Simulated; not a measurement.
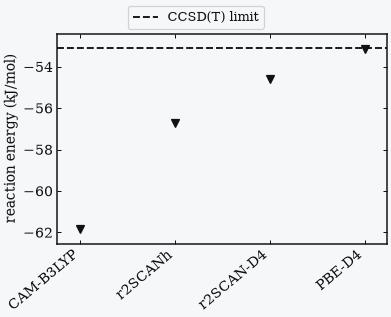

Electronic reaction energy of C₂H₈GeO (CC[O][GeH3]) + H₂ ([H][H]) → CH₆GeO (C[O][GeH3]) + CH₄ (C) (SMILES in brackets) at several levels (functionals in def2-TZVPP unless a basis is named), isolated molecules at PBE0-D4 triple-zeta geometries, minima by their frequencies, no zero-point or thermal terms. The line is frozen-core CCSD(T) at the basis limit (MP2 extrapolated from triple and quadruple zeta, plus CCSD(T) less MP2 in a smaller set). No dispersion term is added to CAM-B3LYP and r2SCANh.

> Which level comes closest to the line (CCSD(T) limit), and which misses most?

Closest PBE-D4 (−53.1 kJ/mol), against −53.1 kJ/mol; farthest CAM-B3LYP (−61.8 kJ/mol).

> Give the values.

| level | kJ/mol | less CCSD(T) limit |
| --- | --- | --- |
| CAM-B3LYP | −61.8 | −8.7 |
| r2SCANh | −56.7 | −3.6 |
| r2SCAN-D4 | −54.6 | −1.5 |
| PBE-D4 | −53.1 | 0.0 |
| CCSD(T) limit | −53.1 | 0.0 |

Note: no scalar relativity up to krypton; outer-core shells are correlated without core-valence functions, which makes the correlated values less sure; one conformer of each flexible molecule.
